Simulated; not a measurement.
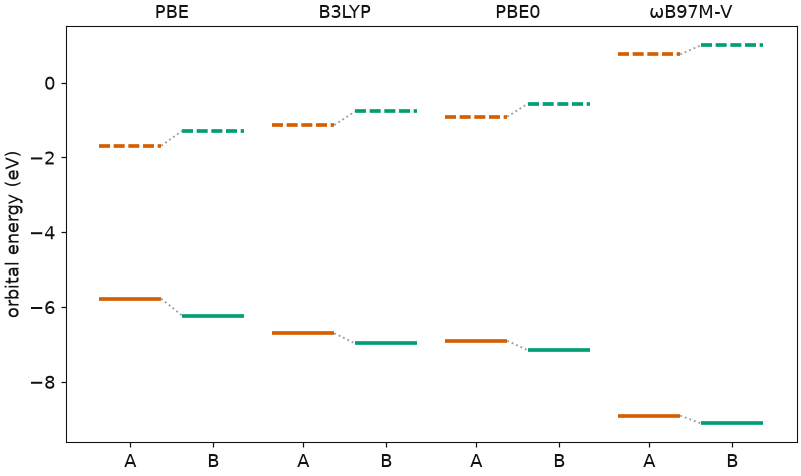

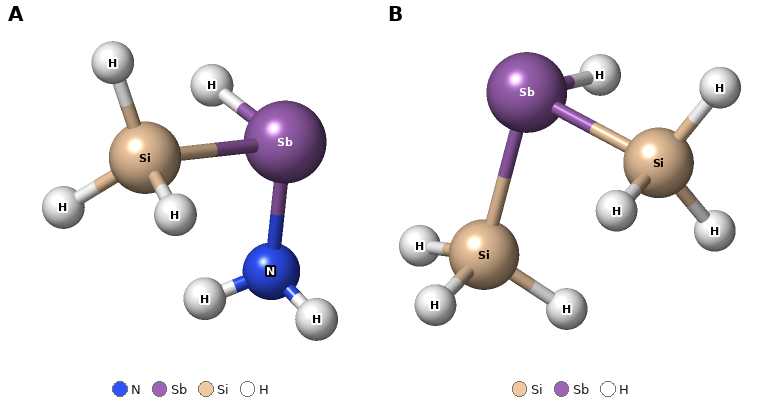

One change: A, SiSbNH₆ (SMILES [NH2][SbH][SiH3]), becomes B, Si₂SbH₇ (SMILES [SiH3][SbH][SiH3]). NH₂ on Sb is replaced by SiH₃. HOMO (solid) and LUMO (dashed) computed in def2-TZVPP at PBE0-D4/def2-TZVP geometries, both minima by their frequencies, gas phase. Empty levels above zero depend strongly on the basis.

### What does the change do to HOMO and LUMO?

PBE: the HOMO falls by 0.45 eV, the LUMO rises by 0.40 eV, and the separation goes from 4.09 to 4.94 eV. B3LYP: the HOMO falls by 0.27 eV, the LUMO rises by 0.36 eV, and the separation goes from 5.57 to 6.20 eV. PBE0: the HOMO falls by 0.26 eV, the LUMO rises by 0.35 eV, and the separation goes from 5.99 to 6.60 eV. ωB97M-V: the HOMO falls by 0.21 eV, the LUMO rises by 0.25 eV, and the separation goes from 9.66 to 10.12 eV.

### Do the functionals agree on the effect?

They agree on the direction for both levels; the HOMO shift lies between −0.45 and −0.21 eV and the LUMO shift between 0.25 and 0.40 eV, while the separations themselves differ by up to 5.6 eV between functionals.

Caveats: core potentials past krypton; spin-orbit coupling is left out, and with Sb it can shift these values.
